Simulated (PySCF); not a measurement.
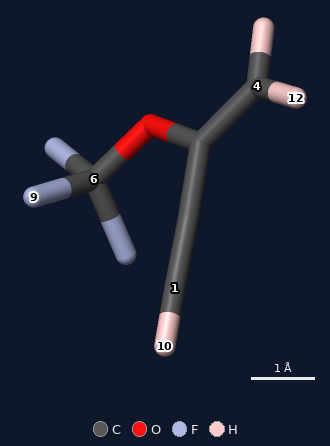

*The structure as given in the input (stick view, seen at a tilt; atoms are numbered from 1 in the order of the input).*

**Run report: C5H3F3O, NMR shielding calculation**

- system: C5H3F3O, SMILES C#CC(=C)OC(F)(F)F
- method: GIAO PBE0/pcSseg-1 NMR shielding, non-relativistic, gas phase (PySCF 2.14.0)

The geometry comes from this level: GFN2-xTB. Figures and captions count atoms from 1; the log counts them from 0 in places.

**The input**
```
{"job": {"kind": "nmr", "xc": "PBE0", "basis": "pcSseg-1"}, "charge": 0, "multiplicity": 1}
C     -0.938484     0.880403    -1.938369
C     -0.708124     0.627535    -0.787492
C     -0.392672     0.293372     0.549467
C     -1.038139     0.770826     1.606669
O      0.673415    -0.604202     0.778737
C      1.338985    -1.101010    -0.242329
F      2.285921    -1.911346     0.222350
F      0.593153    -1.829631    -1.091183
F      1.958761    -0.181033    -1.002017
H     -1.162116     1.117409    -2.935822
H     -0.754178     0.482761     2.601319
H     -1.855322     1.454231     1.477420
```

The first line tells a small driver script what to run in PySCF; the rest is the geometry in Å.

Launch command:
```bash
OMP_NUM_THREADS=1 python <driver script> task.json out
```

**The program's output**
```
coarse grid: 11640 points
cycle   1  E = -566.0796906499  dE =  1.747e+00  |g| = 1.055e+00  |ddm| = 3.357e+00
cycle   2  E = -565.9087287666  dE =  1.710e-01  |g| = 1.513e+00  |ddm| = 1.340e+00
cycle   3  E = -566.2672317162  dE = -3.585e-01  |g| = 1.464e-01  |ddm| = 7.963e-01
cycle   4  E = -566.2700927150  dE = -2.861e-03  |g| = 1.005e-01  |ddm| = 1.712e-01
cycle   5  E = -566.2723331151  dE = -2.240e-03  |g| = 2.496e-02  |ddm| = 7.132e-02
cycle   6  E = -566.2724675512  dE = -1.344e-04  |g| = 8.668e-03  |ddm| = 2.460e-02
cycle   7  E = -566.2724849928  dE = -1.744e-05  |g| = 2.131e-03  |ddm| = 7.182e-03
cycle   8  E = -566.2724860358  dE = -1.043e-06  |g| = 3.095e-04  |ddm| = 1.920e-03
final grid: 118176 points
cycle   9  E = -566.3572122423  dE = -4.313e-05  |g| = 9.473e-03  |ddm| = 4.197e-02
cycle  10  E = -566.3571985608  dE =  1.368e-05  |g| = 1.318e-02  |ddm| = 1.515e-02
cycle  11  E = -566.3572281890  dE = -2.963e-05  |g| = 1.299e-03  |ddm| = 9.070e-03
cycle  12  E = -566.3572285231  dE = -3.341e-07  |g| = 4.180e-04  |ddm| = 1.199e-03
cycle  13  E = -566.3572285508  dE = -2.771e-08  |g| = 2.091e-04  |ddm| = 3.783e-04
cycle  14  E = -566.3572285609  dE = -1.006e-08  |g| = 7.890e-05  |ddm| = 1.779e-04
cycle  15  E = -566.3572285622  dE = -1.257e-09  |g| = 1.507e-05  |ddm| = 5.328e-05
cycle  16  E = -566.3572285622  dE = -4.798e-11  |g| = 5.995e-06  |ddm| = 1.469e-05
```

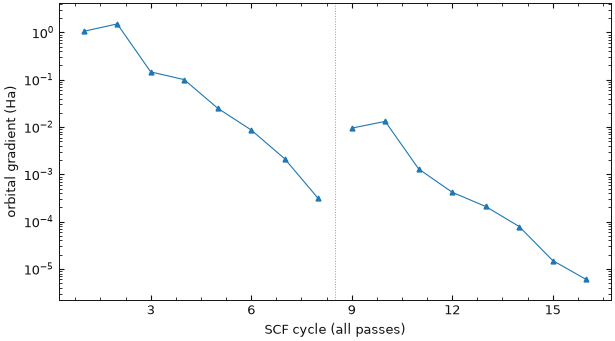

*Convergence of the self-consistent field: orbital gradient against the SCF cycle. The dotted line marks the change from a coarse to the final integration grid.*

The first 8 cycles use a coarse grid, the final grid takes over at cycle 9, and the field converges after 16 cycles in all.

```
converged SCF energy = -566.3572285622

GIAO shielding tensors (ppm)
atom      isotropic    diamagn.    paramagn.     s11        s22        s33       span
  0 C       90.640     257.498    -166.858     26.114     43.696    202.109    175.995
  1 C      108.966     257.915    -148.948     12.085     15.646    299.168    287.083
  2 C       42.815     250.185    -207.370    -59.992     86.212    102.225    162.217
  3 C       70.529     254.477    -183.947    -41.062     92.229    160.421    201.482
  4 O      157.474     399.688    -242.214    130.388    167.770    174.262     43.874
  5 C       57.474     235.743    -178.270     54.511     55.370     62.541      8.030
  6 F      241.532     467.720    -226.188    178.312    190.409    355.876    177.564
  7 F      232.636     473.025    -240.389    159.127    197.552    341.227    182.100
  8 F      232.628     473.050    -240.422    159.155    197.601    341.127    181.971
  9 H       28.618      33.350      -4.732     24.511     25.071     36.271     11.760
 10 H       26.054      29.634      -3.580     22.500     24.677     30.985      8.485
 11 H       26.114      28.981      -2.867     22.979     24.823     30.540      7.561
```

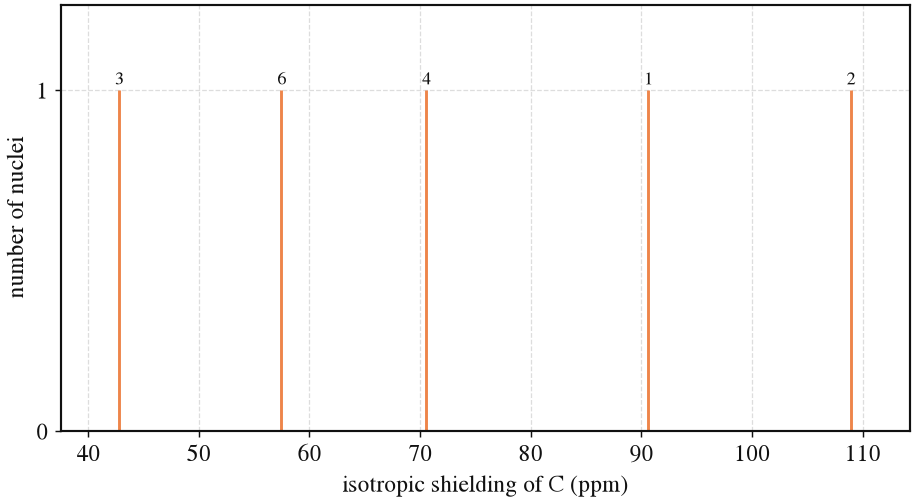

*Isotropic shieldings of the carbon nuclei in this fixed geometry, labelled by atom number; shielding grows to the right, so chemical shift grows to the left.*

The least shielded is C3 (42.8 ppm), the most shielded C2 (109.0 ppm).

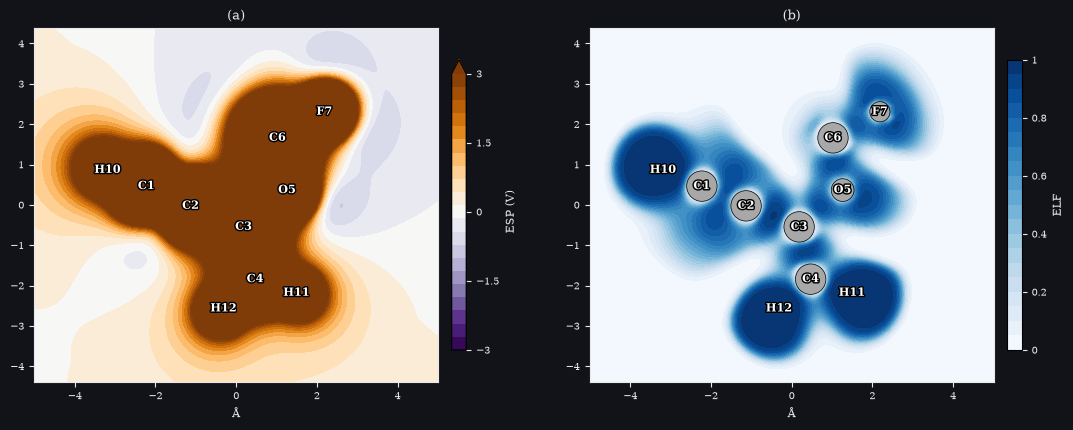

*(a) electrostatic potential; (b) electron localisation function on the plane of atoms C2, C3 and C4. Grey discs, where drawn, cover atomic cores.*

Atoms in the plane: C, O, F and H. C–C (1.20 Å): the ELF peaks at about 0.85 between the atoms (a double or triple bond). C–O (1.32 Å): the ELF peaks at about 0.90 between the atoms, which marks a polar covalent bond. C–H (1.05 Å): the ELF climbs to about 1 towards the hydrogen, as it does in any bond to H; a covalent bond by its length. C–C (1.33 Å): the ELF peaks at about 0.95 between the atoms (a multiple bond by its length, whose ELF region spreads away from the axis).

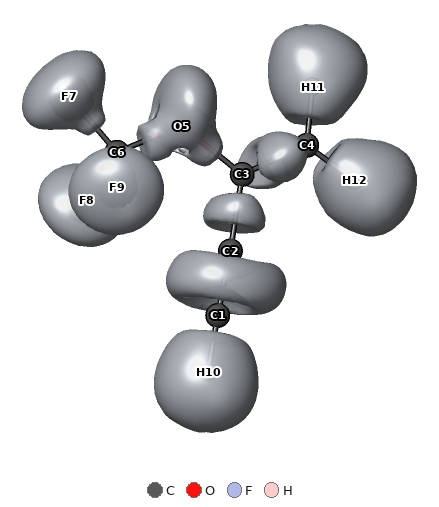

*Isosurface of the electron localisation function at 0.75 (grey), seen at a tilt. Core shells and regions of very low density are left out.*

Along the contacts the grid gives the following. C–C (1.20 Å): the ELF peaks at about 0.85 between the atoms; a multiple bond by its length, whose ELF region spreads away from the axis. C–O (1.32 Å): the ELF peaks at about 0.90 between the atoms, which marks a shared but strongly polarised pair.

**Summary**

- outcome: converged
- total energy: −566.357229 hartree
- HOMO: −7.60 eV
- LUMO: −1.40 eV
- dipole moment: 2.54 D
- isotropic shielding, C: 42.8 to 109.0 ppm
- isotropic shielding, O: 157.5 ppm
- isotropic shielding, F: 232.6 to 241.5 ppm
- isotropic shielding, H: 26.1 to 28.6 ppm
- hardware: 1 CPU thread, shared host
- wall time: 22 s
- peak memory: 0.74 GiB

Hardware used: one thread of Arm Neoverse V2. The machine was shared with other jobs.
